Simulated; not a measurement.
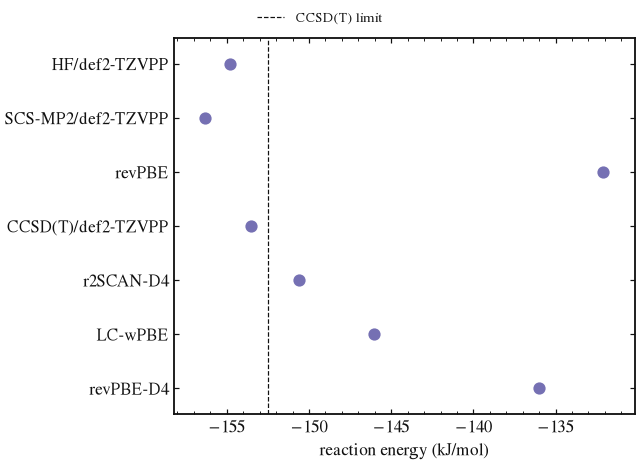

Electronic reaction energy of BSiHCl₃F (FB[Si](Cl)(Cl)Cl) + Si₂NH₇ ([SiH3]N[SiH3]) → BSi₂NH₇F (FBN([SiH3])[SiH3]) + SiHCl₃ (Cl[SiH](Cl)Cl) (SMILES in brackets) at several levels (functionals in def2-TZVPP unless a basis is named), isolated molecules at PBE0-D4 triple-zeta geometries, minima by their frequencies, no zero-point or thermal terms. The line is frozen-core CCSD(T) at the basis limit (MP2 extrapolated from triple and quadruple zeta, plus CCSD(T) less MP2 in a smaller set). No dispersion term is added to revPBE and LC-wPBE. The distance of SCS-MP2/def2-TZVPP and CCSD(T)/def2-TZVPP to the limit includes basis error.

**What do zero-point energy and temperature add?**

Zero-point change 0.8 kJ/mol; at 298.15 K and 1 bar the CCSD(T) limit plus thermal terms gives an enthalpy of reaction of −155.2 and a free energy of −140.4 kJ/mol (harmonic PBE0-D4 modes, ideal gas).

**Which level comes closest to the line (CCSD(T) limit), and which misses most?**

Closest CCSD(T)/def2-TZVPP (−153.5 kJ/mol), against −152.5 kJ/mol; farthest revPBE (−132.1 kJ/mol).

Known limits of this run: one conformer of each flexible molecule.
